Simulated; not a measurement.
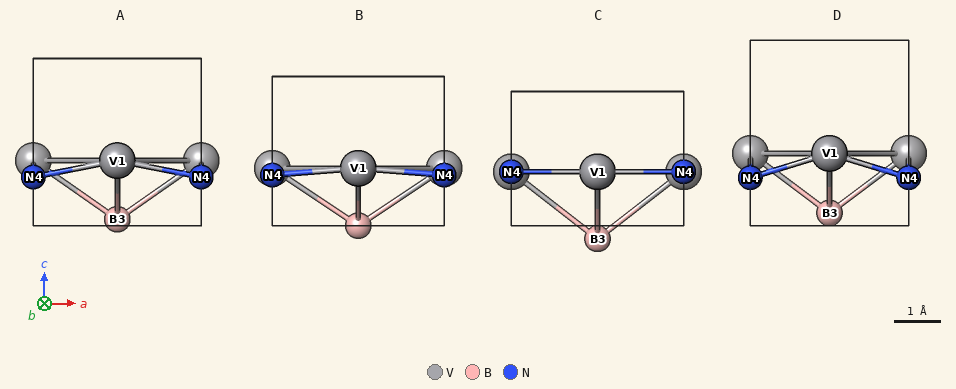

4 geometries from one relaxation of crystalline V₂BN (a generated structure, set up in P4mm) (coarse preliminary run), in shuffled order. A ball-and-stick model of the cell of the calculation, seen along the b axis.

Theory: DFT PBE, scalar-relativistic, plane waves, PAW. (plane-wave cutoff 420 eV; k-point mesh 6 × 6 × 4; occupations gaussian; smearing width 0.1 eV; collinear spin; cell and atoms relaxed; force threshold 0.04 eV/Å; at most 70 steps)

> Order the frames from highest to lowest energy.

D, A, B, C. They are steps 0, 2, 4, 12, at +1136 meV per atom, +554 meV per atom, +190 meV per atom relative to the last. The largest move relative to the cell is that of the B atom, 0.49 Å along −c. Largest moves by element: B 0.49 Å, N 0.42 Å, V 0.04 Å. Cell: a = b 3.469 → 3.777 Å (+8.8 %), c 4.060 → 2.939 Å (−27.6 %). Volume −14.2 %. Among the contacts that change: V–V 4.060 → 2.939 Å, B–V 3.258 → 2.393 Å, B–V 2.170 → 2.393 Å, V–V 2.453 → 2.670 Å. New bonds form, among them: B–V (3.26 → 2.39 Å). Bond angles that change, for instance: V–N–V 145.9° → 180.0°, V–N–V 85.1° → 90.0°. The space group (tolerance 0.01 Å) goes from P4mm (No. 99) to P4/mmm (No. 123). Over 10 accepted moves (12 points after the start) the energy falls by 1136 meV per atom. Largest force component: 1.6 eV/Å at the start, 0.00019 eV/Å at the end. Pressure: 25.24 GPa at the start and 0.01 GPa at the end. At 2 points the geometry stayed and the basis and grid were re-selected for the new cell (energy shift of 5.1 meV per atom at most each time). The program noted that the starting moments weren't kept. The run took 2.8 min on 1 thread of Arm Neoverse V1, with other jobs on the host, peak memory 0.37 GiB.

Limits of the set-up: the k-point mesh is coarse for a cell with partly filled bands.
